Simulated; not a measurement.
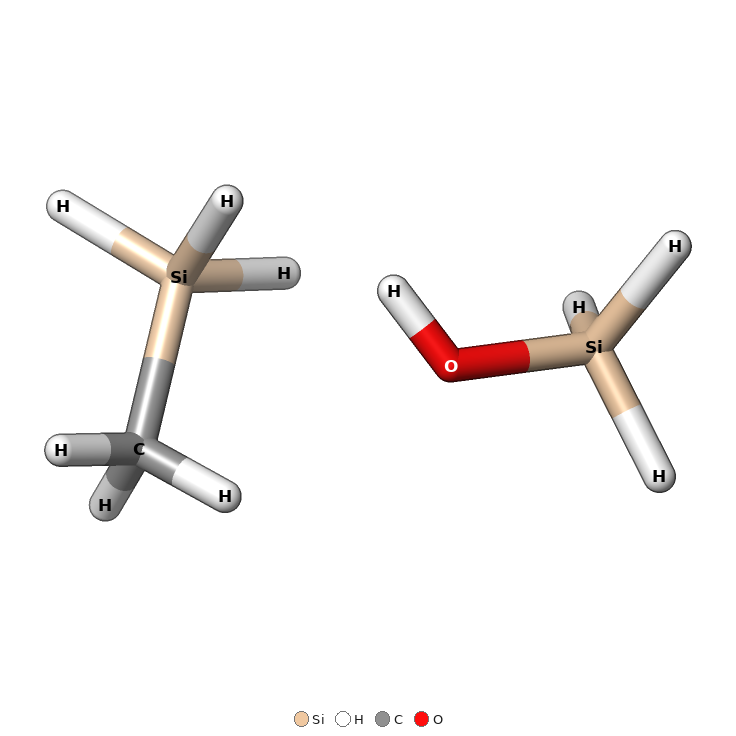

The computed structure is the end point of a PBE0-D4/def2-TZVP optimisation. Level of theory: RKS B3LYP-D4/6-31G.

**Estimate the dispersion correction.**

−36.1 kJ/mol.

Run time: the B3LYP-D4/6-31G run behind this (14 atoms in its input) took 0.55 s of wall time on 8 threads of Arm Neoverse V1. The host was shared, so the time is rough. The program was a development build.
